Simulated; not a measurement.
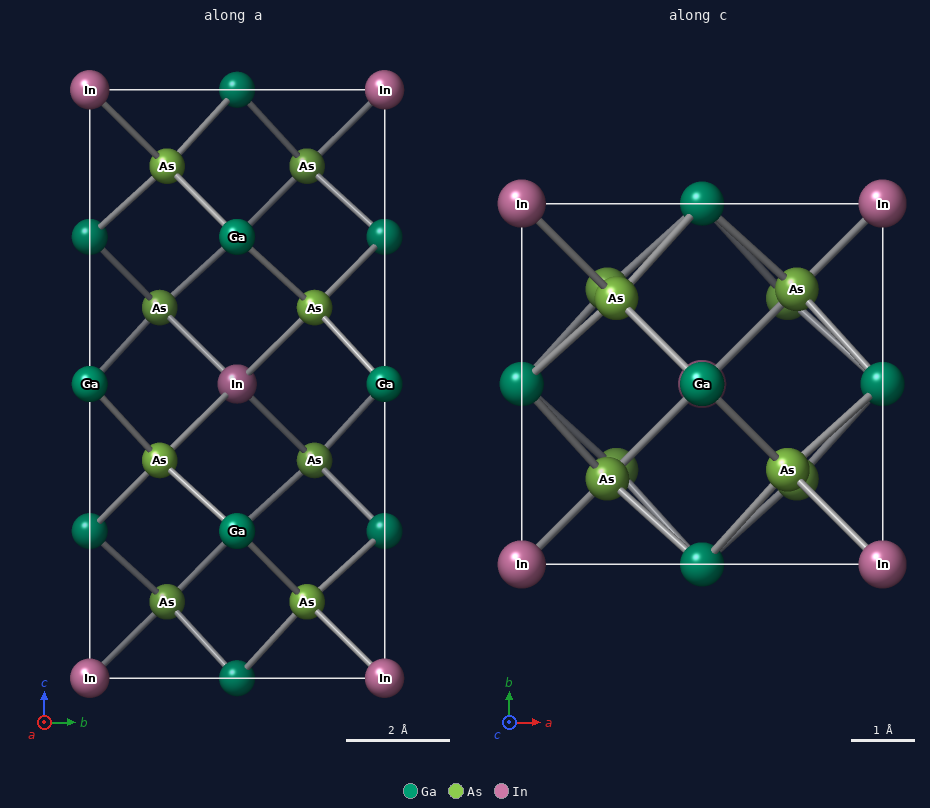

This ball-and-stick model is shown along the a axis and along the c axis. The parallelepiped is the conventional unit cell.

InGa$_{3}$As$_{4}$, space group I-42m (No. 121), a = 5.78 Å, b = 5.78 Å, c = 11.54 Å, α = 90.00°, β = 90.00°, γ = 90.00°.

Method used: unnamed code, difference of finished runs, DFT, HSE06, plane waves, PAW. It ran with cutoff 420 eV.

> How large a gap does the method give, if there is one?

A semiconductor at this level, with a gap of 0.99 eV.

The structure was taken from a structure type filled with these elements by a generator (whether the compound takes this form wasn't checked). Earlier steps of the study may have refined or changed the cell and positions. It went into a calculation with the program.
